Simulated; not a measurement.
# Cs on Al(111), bridge start, 2x2 cell: work function, bands and core levels

What would XPS and UPS show for Cs on Al(111), bridge start, 2x2 cell?

Program: an electronic-structure code. Level of theory: DFT, PBE, plane-wave PAW, default files, scalar-relativistic, in the first sound run; inputs show where later runs differ. Results are calculated unless marked as measured.

### Step 1. Set-up

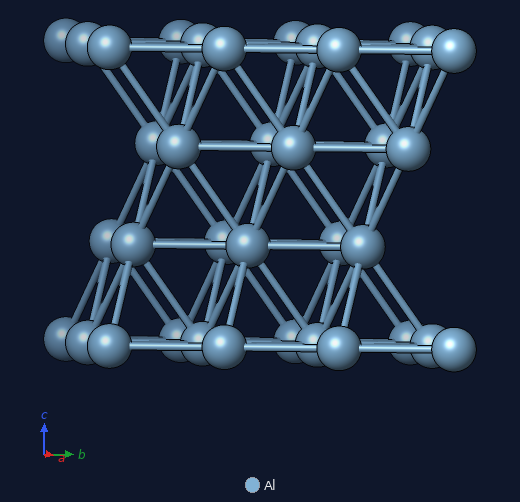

The starting structure, seen from the side, with the c axis up (aluminium light blue). 2×3×1 cells are drawn. Some periodic images of atoms are drawn too.

The cell holds 4 atoms: 4 Al. Cell: a = 2.857 Å, b = 2.857 Å, c = 21.997 Å, α = 90.0°, β = 90.0°, γ = 60.0°. It derives from Al. Vacuum lies along c.

As a file:

```cif
data_structure
_symmetry_space_group_name_H-M 'P 1'
_symmetry_Int_Tables_number 1
_cell_length_a 2.8567
_cell_length_b 2.8567
_cell_length_c 21.9975
_cell_angle_alpha 90.000
_cell_angle_beta 90.000
_cell_angle_gamma 60.000
_cell_volume 155.47
loop_
_atom_site_label
_atom_site_type_symbol
_atom_site_fract_x
_atom_site_fract_y
_atom_site_fract_z
_atom_site_occupancy
Al1 Al 0.00000 0.00000 0.65905 1
Al2 Al 0.66667 0.66667 0.55302 1
Al3 Al 0.33333 0.33333 0.44698 1
Al4 Al 0.00000 0.00000 0.34095 1
```

### Step 2. The clean face

The clean face is the reference for what the added atoms change.

input.yaml

```yaml
crystal:
  lattice:
    - [2.856711396, 0.0, 0.0]
    - [1.428355698, 2.4739846402, 0.0]
    - [0.0, 0.0, 21.9974852626]
  atoms:
    - { symbol: Al, position: [0.0, 0.0, 0.659051937] }
    - { symbol: Al, position: [0.666666667, 0.666666667, 0.553017312] }
    - { symbol: Al, position: [0.333333333, 0.333333333, 0.446982688] }
    - { symbol: Al, position: [0.0, 0.0, 0.340948063] }
kpoints:
  mp_grid: { grid: [18, 18, 1] }
scf:
  occupations: { method: fermi_dirac, width: 0.05 }
  n_extra_bands: 12
hamiltonian:
  xc: pbe
  pseudopotentials: { kind: paw }
output:
  forces: true
  write_potential: true
  volumetric_format: []
  dos:
    projected: true
    de: 0.05
    e_range: [-30, 12]
    method: { smearing: { sigma: 0.1, scheme: gaussian } }
efield:
  axis: 3
  dipole_correction: true
relax:
  f_tol: 0.03
  max_steps: 50
  constraints: [{ sites: [2, 3] }]
```

Launch:

```bash
$ dft run input.yaml --threads 4 --pin off --max-ram 12288MiB --backend cpu --events-out ev --progress --plain --runs-dir out
```

Numbers of over 12 decimals in the logs are rounded to 6 here.

What it wrote:

```text
scf.n_extra_bands = 12 over 6 filled bands (N_el = 12.0): the run solves 18 bands
Engine: dft, x86_64-unknown-linux-gnu
Pseudopotentials: kind: paw
Pseudopotential: Al, paw, valence charge 3, recommended cutoff 420 eV (normal), Al.paw
Functional definition: PBE
  parameter kappa = 0.804
  parameter beta = 0.066725
  exchange = pbe_x(kappa = kappa, mu = beta*pi^2/3)
  correlation = pbe_c(beta = beta)
Crystal: 4 atoms, lattice volume = 155.466 Å³
Basis set: ecut = 420 eV, 3061 PW (Γ), exchange–correlation on 40×40×300 points (8 copies of the dense FFT grid, shifted against one another)
Bands: 18, of which v1, the nominal top of the filled ones, is band 6 counted from 1 (5 counted from 0)
Symmetry: 6 space group operations
k-points: 37 of 324 (time reversal used)
Non-local potential: Al, projectors of the file, l = 0: 2, l = 1: 2, l = 2: 1
PAW form: soft (Blöchl's): semilocal exchange-correlation on the pseudo side does not see the compensation charge
PAW one-centre angular grid: Al, 110 points (default); XC on 64 Gauss nodes
Initial density: superposition of atomic densities (neutral atoms: chi_scale 0, normalization atom), corrected by the library's trained network
Initial wavefunctions: pseudopotential atomic-orbital guess
Functional: x = pbe(κ = 0.804, μ = 0.219515), c = pbe(β = 0.066725)
SCF iter   1: F=—  HF=-2149.258713 eV  |F-HF|=—  |Δ(HF+E_count)|=         —  Δρ=1.41e-3  dr2=3.94e-2  ethr=1.77e-3  p=0.000 e·Å  D=3.01e-14 V/Å  ΔV_dip=-0.00 eV  dr2_dipole=4.37e-8  V_vac-E_F(+/−)=3.98/3.98 eV  ⟨swp⟩=8.9  Hψ=5531  notcnv=0  defer=60
efield: sawtooth ramp at fractional position 0.9500 (placed from the atoms, in the widest stretch of the axis that holds none; the zero of the levels goes with the place), width 0.1000; the density the first Hamiltonian is built on has a dipole p = 0.000 e·Å; the dipole correction subtracts the counter field D = 3.01e-14 V/Å, which shifts the + side's vacuum level by -0.00 eV against the − side's; the planar-averaged density in the ramp window peaks in size at 1.0e-4 e/Å³
preconditioner: auto → LDOS  [metal: Δε(μ)=0.020 eV  Ē_g=9.222 eV  σ=0.050 eV  W_gap=0.10  n_scr=12 (ndim 8)  ℏωp=10.3 eV  f_vac=0.460  D(μ)=2.35/eV (n_scr^D=10)  β→1.0]
SCF iter   2: F=—  HF=-2149.256720 eV  |F-HF|=—  |Δ(HF+E_count)|=   1.99e-3  Δρ=5.84e-4  dr2=1.65e-3  ethr=3.28e-4  p=0.000 e·Å  D=3.67e-7 V/Å  ΔV_dip=-0.00 eV  dr2_dipole=3.10e-8  V_vac-E_F(+/−)=4.06/4.06 eV  ⟨swp⟩=2.3  Hψ=1138  notcnv=0  defer=152
SCF iter   3: F=—  HF=-2149.256719 eV  |F-HF|=—  |Δ(HF+E_count)|=   3.19e-7  Δρ=2.84e-4  dr2=7.99e-4  ethr=1.38e-5  p=-0.000 e·Å  D=-4.98e-7 V/Å  ΔV_dip=0.00 eV  dr2_dipole=4.74e-10  V_vac-E_F(+/−)=4.05/4.05 eV  ⟨swp⟩=2.7  Hψ=806  notcnv=0  defer=154
iter 4 did not close the SCF: its close was put off for the readings that it lacked (scf_convergence_deferred on its scf_iter line)
SCF iter   4: F=-2149.256638 eV  HF=-2149.256644 eV  |F-HF|=6.16e-6  |Δ(HF+E_count)|=   7.53e-5  Δρ=4.38e-5  dr2=1.20e-5  ethr=6.66e-6  p=0.000 e·Å  D=4.13e-8 V/Å  ΔV_dip=-0.00 eV  dr2_dipole=3.88e-11  V_vac-E_F(+/−)=4.05/4.05 eV  ⟨swp⟩=2.0  Hψ=650  notcnv=0  defer=154
iter 5 did not close the SCF: its close was put off for the readings that it lacked (scf_convergence_deferred on its scf_iter line)
SCF iter   5: F=-2149.256645 eV  HF=-2149.256645 eV  |F-HF|=1.73e-7  |Δ(HF+E_count)|=   9.80e-7  Δρ=9.72e-6  dr2=3.26e-7  ethr=1.00e-7  p=0.000 e·Å  D=7.39e-8 V/Å  ΔV_dip=-0.00 eV  dr2_dipole=1.31e-11  V_vac-E_F(+/−)=4.05/4.05 eV  ⟨swp⟩=2.3  Hψ=844  notcnv=0  defer=154
SCF iter   6: F=-2149.256645 eV  HF=-2149.256645 eV  |F-HF|=1.17e-8  |Δ(HF+E_count)|=   2.90e-7  Δρ=2.22e-6  dr2=4.28e-8  ethr=2.71e-9  p=0.000 e·Å  D=3.37e-8 V/Å  ΔV_dip=-0.00 eV  dr2_dipole=2.72e-13  V_vac-E_F(+/−)=4.05/4.05 eV  ⟨swp⟩=13.1  Hψ=4829  notcnv=0
SCF 1 converged in 6 iterations: F = -2149.256645 eV  dr2 = 4.28e-8
  greatest PAW one-centre occupation: 0.464 electrons in one spin orbital (limit 2), on the Al atom at site 3 (counted from 0), in its partial waves of l = 0
relax step   1: F+E_penalty+E_count = -2149.25664547 eV  Δ(F+E_penalty+E_count) = +0.000e0 eV  max|allowed force component| = 1.258e-1 eV/Å  Δτ_max = 0.0000 Å  (6 SCF iters, dr2 threshold 2.25e-5 eV, accepted)
Initial density: handed on by an earlier stage of this run
Initial wavefunctions: those handed on with the density
iter 1 solved again at ethr=1.70e-4 eV; its pass at ethr=3.10e-3 eV (dr2=2.04e-2 eV) is discarded
SCF iter   1: F=—  HF=-2149.260152 eV  |F-HF|=—  |Δ(HF+E_count)|=         —  Δρ=9.79e-4  dr2=2.04e-2  ethr=1.70e-4  p=0.000 e·Å  D=3.33e-8 V/Å  ΔV_dip=-0.00 eV  dr2_dipole=3.78e-3  V_vac-E_F(+/−)=4.04/4.04 eV  ⟨swp⟩=1.9  Hψ=2783  notcnv=0  defer=170
efield: sawtooth ramp at fractional position 0.9500 (handed on by an earlier solve), width 0.1000; the density the first Hamiltonian is built on has a dipole p = 0.000 e·Å; the dipole correction subtracts the counter field D = 3.33e-8 V/Å, which shifts the + side's vacuum level by -0.00 eV against the − side's; the planar-averaged density in the ramp window peaks in size at 3.2e-6 e/Å³
preconditioner: auto → LDOS  [metal: Δε(μ)=0.019 eV  Ē_g=9.219 eV  σ=0.050 eV  W_gap=0.10  n_scr=12 (ndim 8)  ℏωp=10.3 eV  f_vac=0.459  D(μ)=2.31/eV (n_scr^D=10)  β→1.0]
SCF iter   2: F=—  HF=-2149.258723 eV  |F-HF|=—  |Δ(HF+E_count)|=   1.43e-3  Δρ=5.60e-4  dr2=2.00e-3  ethr=1.70e-4  p=-0.000 e·Å  D=-6.16e-5 V/Å  ΔV_dip=0.00 eV  dr2_dipole=4.09e-4  V_vac-E_F(+/−)=4.03/4.03 eV  ⟨swp⟩=2.0  Hψ=657  notcnv=0  defer=170
SCF iter   3: F=—  HF=-2149.258475 eV  |F-HF|=—  |Δ(HF+E_count)|=   2.48e-4  Δρ=2.33e-4  dr2=6.11e-4  ethr=1.67e-5  p=0.000 e·Å  D=1.44e-4 V/Å  ΔV_dip=-0.00 eV  dr2_dipole=5.71e-5  V_vac-E_F(+/−)=4.03/4.03 eV  ⟨swp⟩=2.2  Hψ=835  notcnv=0  defer=170
SCF iter   4: F=—  HF=-2149.258431 eV  |F-HF|=—  |Δ(HF+E_count)|=   4.40e-5  Δρ=2.18e-5  dr2=2.16e-6  ethr=5.09e-6  p=0.000 e·Å  D=1.96e-4 V/Å  ΔV_dip=-0.00 eV  dr2_dipole=7.73e-7  V_vac-E_F(+/−)=4.02/4.03 eV  ⟨swp⟩=1.7  Hψ=652  notcnv=0  defer=170
SCF iter   5: F=-2149.258434 eV  HF=-2149.258434 eV  |F-HF|=2.43e-7  |Δ(HF+E_count)|=   3.20e-6  Δρ=8.48e-6  dr2=4.65e-7  ethr=8.25e-9  p=0.000 e·Å  D=2.20e-4 V/Å  ΔV_dip=-0.00 eV  dr2_dipole=3.29e-9  V_vac-E_F(+/−)=4.02/4.03 eV  ⟨swp⟩=16.1  Hψ=4941  notcnv=0
SCF 2 converged in 5 iterations: F = -2149.258434 eV  dr2 = 4.65e-7
  greatest PAW one-centre occupation: 0.464 electrons in one spin orbital (limit 2), on the Al atom at site 0 (counted from 0), in its partial waves of l = 0
relax step   2: F+E_penalty+E_count = -2149.25843415 eV  Δ(F+E_penalty+E_count) = -1.789e-3 eV  max|allowed force component| = 3.864e-2 eV/Å  Δτ_max = 0.0430 Å  (5 SCF iters, dr2 threshold 9.90e-7 eV, accepted)
SCF iter   1: F=—  HF=-2149.258631 eV  |F-HF|=—  |Δ(HF+E_count)|=         —  Δρ=1.96e-4  dr2=6.71e-4  ethr=3.98e-5  p=0.000 e·Å  D=2.20e-4 V/Å  ΔV_dip=-0.00 eV  dr2_dipole=1.14e-4  V_vac-E_F(+/−)=4.03/4.03 eV  ⟨swp⟩=2.6  Hψ=1719  notcnv=0  defer=166
efield: sawtooth ramp at fractional position 0.9500 (handed on by an earlier solve), width 0.1000; the density the first Hamiltonian is built on has a dipole p = 0.000 e·Å; the dipole correction subtracts the counter field D = 2.20e-4 V/Å, which shifts the + side's vacuum level by -0.00 eV against the − side's; the planar-averaged density in the ramp window peaks in size at 3.0e-6 e/Å³
preconditioner: auto → LDOS  [metal: Δε(μ)=0.036 eV  Ē_g=9.212 eV  σ=0.050 eV  W_gap=0.17  n_scr=12 (ndim 8)  ℏωp=10.3 eV  f_vac=0.460  D(μ)=2.30/eV (n_scr^D=10)  β→1.0]
SCF iter   2: F=—  HF=-2149.258555 eV  |F-HF|=—  |Δ(HF+E_count)|=   7.51e-5  Δρ=1.40e-4  dr2=1.00e-4  ethr=5.59e-6  p=0.000 e·Å  D=2.48e-4 V/Å  ΔV_dip=-0.01 eV  dr2_dipole=1.07e-5  V_vac-E_F(+/−)=4.02/4.03 eV  ⟨swp⟩=1.4  Hψ=1001  notcnv=0  defer=166
SCF iter   3: F=—  HF=-2149.258549 eV  |F-HF|=—  |Δ(HF+E_count)|=   6.76e-6  Δρ=2.71e-5  dr2=1.23e-5  ethr=8.37e-7  p=0.000 e·Å  D=1.56e-4 V/Å  ΔV_dip=-0.00 eV  dr2_dipole=3.29e-6  V_vac-E_F(+/−)=4.02/4.03 eV  ⟨swp⟩=2.5  Hψ=777  notcnv=0  defer=166
SCF iter   4: F=—  HF=-2149.258574 eV  |F-HF|=—  |Δ(HF+E_count)|=   2.52e-5  Δρ=8.01e-6  dr2=1.24e-6  ethr=1.03e-7  p=0.000 e·Å  D=1.22e-4 V/Å  ΔV_dip=-0.00 eV  dr2_dipole=2.57e-7  V_vac-E_F(+/−)=4.02/4.03 eV  ⟨swp⟩=1.5  Hψ=538  notcnv=0  defer=166
SCF iter   5: F=-2149.258574 eV  HF=-2149.258574 eV  |F-HF|=5.14e-9  |Δ(HF+E_count)|=   2.66e-8  Δρ=1.91e-6  dr2=2.39e-8  ethr=8.33e-10  p=0.000 e·Å  D=1.18e-4 V/Å  ΔV_dip=-0.00 eV  dr2_dipole=6.98e-9  V_vac-E_F(+/−)=4.02/4.03 eV  ⟨swp⟩=11.8  Hψ=4066  notcnv=0
SCF 3 converged in 5 iterations: F = -2149.258574 eV  dr2 = 2.39e-8
relax step   3: F+E_penalty+E_count = -2149.25857386 eV  Δ(F+E_penalty+E_count) = -1.397e-4 eV  max|allowed force component| = 3.446e-3 eV/Å  Δτ_max = 0.0055 Å  (5 SCF iters, accepted)
NSCF: frozen V_eff on 37 k-points
the band table was solved once a step of the walk had ended and its energy, with any forces and stress, was formed, with the checks that follow a solve (5967 applications of the Hamiltonian). They found nothing against the state; the energy, forces and stress were not computed again (output.eigenvalues in the input reference)
WARN: The input density's exchange-correlation potential varies sharply where the density is thin. Do not read a vacuum level from v_tot or v_xc, or from such a field of the output density. On a cell that repeats whose density bears no net charge and no dipole along the vacuum's axis use v_es (v_loc + v_h of the components); under efield.dipole_correction with no amplitude use v_es + v_field, which holds any external [...]
SCF converged after 5 iterations
Free energy (F): -2149.258574 eV
Harris-Foulkes:  -2149.258574 eV  (|F-HF|=5.14e-9)
Internal energy: -2149.240118 eV  (E = F + TS)
E sigma→0 (E₀):  -2149.249346 eV
Entropy (-TS):   -0.018456 eV (-4.614 meV/atom)
Fermi energy:    1.109540 eV
Dipole field:    D = -0.000009 V/Å  (p = -0.000008 e·Å, saw-weighted, corrected)
Work function:   Φ+ = 4.0248 eV   Φ− = 4.0246 eV
Levels:          The Fermi level and band energies are counted from a zero that moves with the ramp; work functions are not
--- Per-component energies (eV) ---
  E_band       = -36.810086
  E_kinetic    = 87.737833
  E_local      = -2239.659444  (includes V_loc(G=0)·N_el)
  E_nonlocal   = 41.740702
  E_hartree    = 1100.516787
  E_xc         = -156.907734
  E_vxc        = -113.085475  (∫ρ·V_xc dr)
  E_paw        = -1869.248704  (= ΣΔE_a)
  E_vpaw       = -14.574711  (= ΣTr[D̂ρ^β])
  E_aug_tail   = -0.000009  (compensation charges beyond the density's cutoff)
  E_efield     = 0.000000  (sawtooth field / dipole correction)
  E_vefield    = -0.000002  (∫n·V_field dr)
  E_ewald      = 886.580450
  E_smearing   = -0.018456  (= −TS)
  E_closure    = -0.000000  (closes the sum)
  Σ components = -2149.258574   (vs F -2149.258574, Δ=0.00e0)
--- Forces (eV/Å), atoms counted from 1 ---
  atom   1  Al     0.00000000    -0.00000000     0.00344606
  atom   2  Al    -0.00000000    -0.00000000    -0.00254943
  atom   3  Al     0.00000000     0.00000000     0.02729537
  atom   4  Al     0.00000000     0.00000000    -0.02816865
  max |Σ_I F_I| component: 2.34e-5 eV/Å
--- Band table (eV; the first three rows and the last of 37) ---
  k-point 0: bands = [... 2 lower, -7.0033, -4.7404, -2.2777, 0.6417, 3.2028, 4.6949, 5.0658, 6.6550, ... 8 higher]
  k-point 1: bands = [... 2 lower, -6.9298, -4.6670, -2.2078, 0.7114, 3.2724, 4.7676, 5.1396, 6.7259, ... 8 higher]
  k-point 2: bands = [... 2 lower, -6.7096, -4.4473, -1.9983, 0.9193, 3.4787, 4.9838, 5.3596, 6.9304, ... 8 higher]
  k-point 36: bands = [... 2 lower, -1.8675, -0.9567, -0.9490, -0.8224, 0.4838, 0.4847, 1.5028, 3.0262, ... 8 higher]
--- Relaxed structure (3 steps of the walk, 3 accepted, 0 SCFs on fresh bases) ---
  F+E_penalty+E_count = -2149.25857386 eV   max|allowed force component| = 3.446e-3 eV/Å
  atoms:
    - { symbol: Al, position: [-1.1031570951960613e-18, 0, 0.657762] }
    - { symbol: Al, position: [0.666667, 0.666667, 0.551293] }
    - { symbol: Al, position: [0.333333, 0.333333, 0.446983] }
    - { symbol: Al, position: [0.0, 0.0, 0.340948] }
```

Wall time 4 s (4 threads of Intel Xeon 6975P-C (Granite Rapids), shared host); peak memory 0.48 GiB.

The steps of the relaxation:

| step | energy less that of the first step (eV) | largest force component (eV/Å) |
| --- | --- | --- |
| 1 | 0.0000 | 0.1258 |
| 2 | -0.0018 | 0.0386 |
| 3 | -0.0019 | 0.0034 |

The run keeps the 6 symmetry operations that it works with, so distortions that break them were not tested.

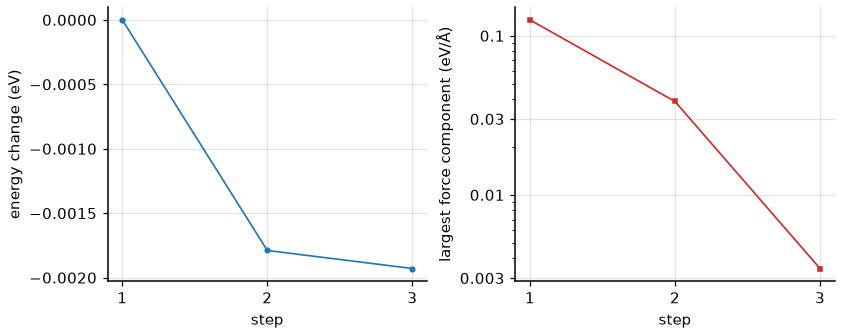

Energy and largest force along the relaxation.

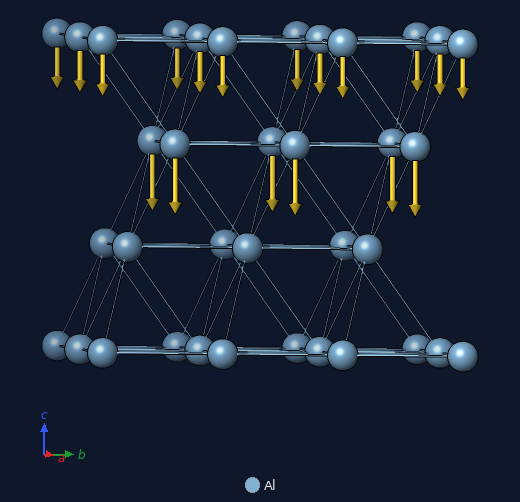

Displacements in the relaxation, exaggerated; the longest in the cell stands for 0.04 Å. 2×3×1 cells are drawn. Some periodic images of atoms are drawn too.

The atoms that moved most (Å):

| atom | dx | dy | dz | length |
| --- | --- | --- | --- | --- |
| Al2 | 0.000 | 0.000 | -0.038 | 0.038 |
| Al1 | 0.000 | 0.000 | -0.028 | 0.028 |

The relaxed structure:

```xyz
4
Lattice="2.8567 0.0000 0.0000 1.4284 2.4740 0.0000 0.0000 0.0000 21.9975" Properties=species:S:1:pos:R:3
Al    0.0000    0.0000   14.4691
Al    2.8567    1.6493   12.1271
Al    1.4284    0.8247    9.8325
Al    0.0000    0.0000    7.5000
```

Numbers from this step:

```yaml
free_energy: -2149.2586 eV
energy_at_zero_smearing: -2149.2493 eV
smearing_term_ts: 0.01846 eV
fermi_energy: 1.110 eV
symmetry_operations: 6
zero_of_energy: Fermi level
share_of_occupied_states_in_no_projected_shell: 0.0161 of the occupied states in the window
dos_at_the_fermi_level: 2.296 states/eV/cell
work_function_upper_face: 4.024 eV
work_function_lower_face: 4.026 eV
```

The DOS has structure finer than the step of the table below, so its rows give means over 1 eV, whole bins alone (the curve runs from -12.5 to 7.28 eV). Peaks (eV: height): total 2.6: 3.30, 3.0: 3.26, 4.3: 3.81, 5.2: 3.46, 5.7: 3.72, 6.0: 3.90, 6.8: 4.19; Al 3p -2.8: 1.87, -1.6: 1.78, 0.9: 2.19, 2.6: 2.22, 3.0: 2.27, 3.6: 1.97, 4.3: 2.15; Al 3s -5.3: 0.670, 0.0: 0.802, 0.9: 0.725, 1.5: 0.895, 2.3: 0.750, 2.6: 0.697, 3.7: 0.744.

DOS against E, zero at the Fermi level; means over each step; values in states/eV/cell:

| E (eV) | total | Al 3p | Al 3s |
| --- | --- | --- | --- |
| -12 | 0 | 0 | 0 |
| -11 | 0.0944 | 0.0250 | 0.0693 |
| -10 | 0.359 | 0.175 | 0.184 |
| -9 | 0.629 | 0.374 | 0.253 |
| -8 | 0.803 | 0.501 | 0.300 |
| -7 | 0.914 | 0.594 | 0.316 |
| -6 | 0.971 | 0.611 | 0.353 |
| -5 | 1.28 | 0.801 | 0.465 |
| -4 | 1.35 | 0.896 | 0.440 |
| -3 | 1.56 | 1.15 | 0.385 |
| -2 | 1.58 | 1.19 | 0.358 |
| -1 | 1.48 | 0.943 | 0.485 |
| 0 | 1.89 | 1.25 | 0.554 |
| 1 | 1.95 | 1.30 | 0.518 |
| 2 | 1.90 | 1.21 | 0.503 |
| 3 | 2.23 | 1.45 | 0.482 |
| 4 | 2.82 | 1.56 | 0.463 |
| 5 | 2.78 | 1.46 | 0.405 |
| 6 | 3.40 | 1.51 | 0.318 |

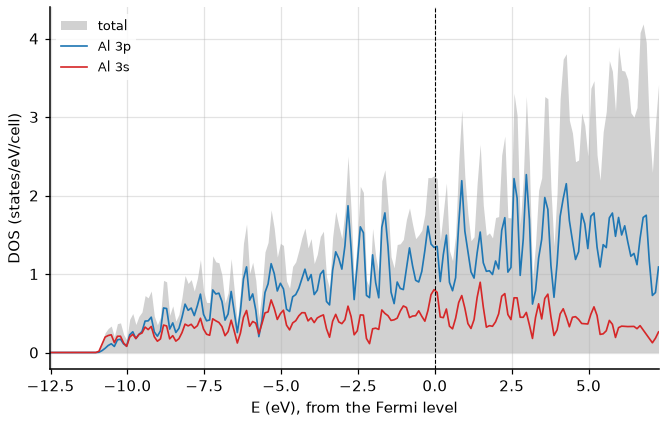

DOS, plotted against E.

Maxima picked by a test of local sharpness, so broad peaks and shoulders can be missing; peaks within 0.45 eV of a curve's cut are left out. Valence peaks, by row:

| photon energy (eV) | binding energy (eV) | height (% of the maximum within 13 eV) | main shell | its share (%) |
| --- | --- | --- | --- | --- |
| 21.2 | 7.05 | 57.63 | Al 3s | 82.95 |
| 21.2 | 5.25 | 82.64 | Al 3s | 83.81 |
| 21.2 | 4.2 | 80.45 | Al 3s | 81.49 |
| 21.2 | 2.9 | 84.2 | Al 3s | 74.97 |
| 21.2 | 1.55 | 88.08 | Al 3s | 76.96 |
| 21.2 | 0.95 | 96.46 | Al 3s | 81.74 |
| 21.2 | 0.25 | 100 | Al 3s | 78.54 |
| 150 | 7 | 51.99 | Al 3p | 50.31 |
| 150 | 5.2 | 73.28 | Al 3s | 50.95 |
| 150 | 4.15 | 75.28 | Al 3p | 53.26 |
| 150 | 2.85 | 90.71 | Al 3p | 62.62 |
| 150 | 1.6 | 92.15 | Al 3p | 60.7 |
| 150 | 0.85 | 91.51 | Al 3p | 54.19 |
| 150 | 0.25 | 100 | Al 3p | 57.82 |
| 1487 | 7.05 | 58.42 | Al 3s | 88.14 |
| 1487 | 5.25 | 84.13 | Al 3s | 88.84 |
| 1487 | 4.2 | 81.27 | Al 3s | 87.14 |
| 1487 | 2.9 | 82.93 | Al 3s | 82.18 |
| 1487 | 1.55 | 87.29 | Al 3s | 83.71 |
| 1487 | 0.95 | 97.17 | Al 3s | 87.3 |
| 1487 | 0.25 | 100 | Al 3s | 84.99 |
| 2984 | 7.05 | 59.51 | Al 3s | 94.42 |
| 2984 | 5.25 | 86.07 | Al 3s | 94.78 |
| 2984 | 4.25 | 82.38 | Al 3s | 93.99 |
| 2984 | 2.9 | 81.47 | Al 3s | 91.32 |
| 2984 | 0.95 | 98.46 | Al 3s | 94.01 |
| 2984 | 0.25 | 100 | Al 3s | 92.82 |
| 8048 | 7.1 | 60.14 | Al 3s | 98.19 |
| 8048 | 5.25 | 87.21 | Al 3s | 98.31 |
| 8048 | 4.25 | 83.01 | Al 3s | 98.04 |
| 8048 | 2.9 | 80.51 | Al 3s | 97.12 |
| 8048 | 0.95 | 99.18 | Al 3s | 98.05 |
| 8048 | 0.2 | 100 | Al 3s | 97.7 |

(Part 1 of 7 ends here.)

[Logs are printed without paths, hosts, clocks, repeated set-up lines and the standing remarks that a program may print on its own settings, such as how far it seeks lower states.]

[Hosts, paths, dates, database ids (printed as entryN), source tags and the programs' standing remarks are cut or masked in the printed files.]

[Maps of the electrostatic potential energy from the program leave out the sawtooth potential of an applied field or a dipole correction, so their vacuum need not be flat; work functions include it.]
